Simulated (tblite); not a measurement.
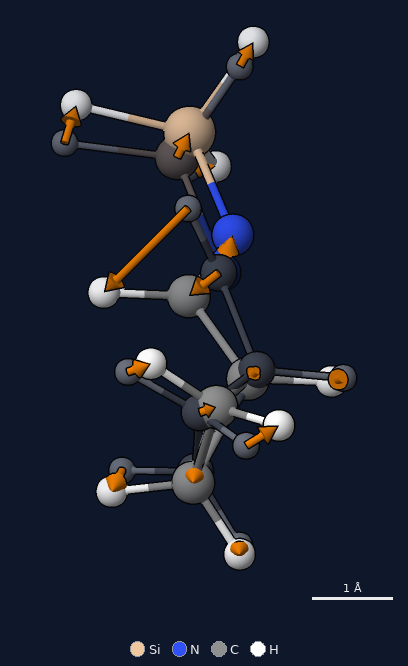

A relaxation of C₄H₉NSi. The starting structure is drawn faded, the final one solid; orange arrows show the displacements, at their true length. The two geometries are superimposed by the best rigid fit.

The picture is a ball-and-stick view, seen from a free direction.

The calculation used tblite 0.8.0, GFN2-xTB geometry optimisation, gas phase. 

**Which element moves most?**

Hydrogen: up to 1.61 Å, against 0.56 Å for nitrogen.

**Describe the change and its energy.**

Over 121 geometry steps the energy falls by 0.446 eV. The atom that moves furthest after the best rigid fit is an H atom (1.61 Å). By element the largest moves are H 1.61 Å, N 0.56 Å, C 0.51 Å, Si 0.36 Å. Among the contacts that change: N–Si 1.748 → 1.715 Å, C–C 1.486 → 1.463 Å, H–Si 1.483 → 1.461 Å, C–N 1.271 → 1.254 Å. Among the angles between lasting bonds that change: Si–N–C 115.7° → 134.3°, N–Si–H 107.7° → 116.9°, N–Si–H 109.7° → 103.8°. Among other motions, torsion angles change about C–C by about 75°, N–Si by about 60°. Cost: 0.55 s on 1 thread of Arm Neoverse V2, on a shared host.
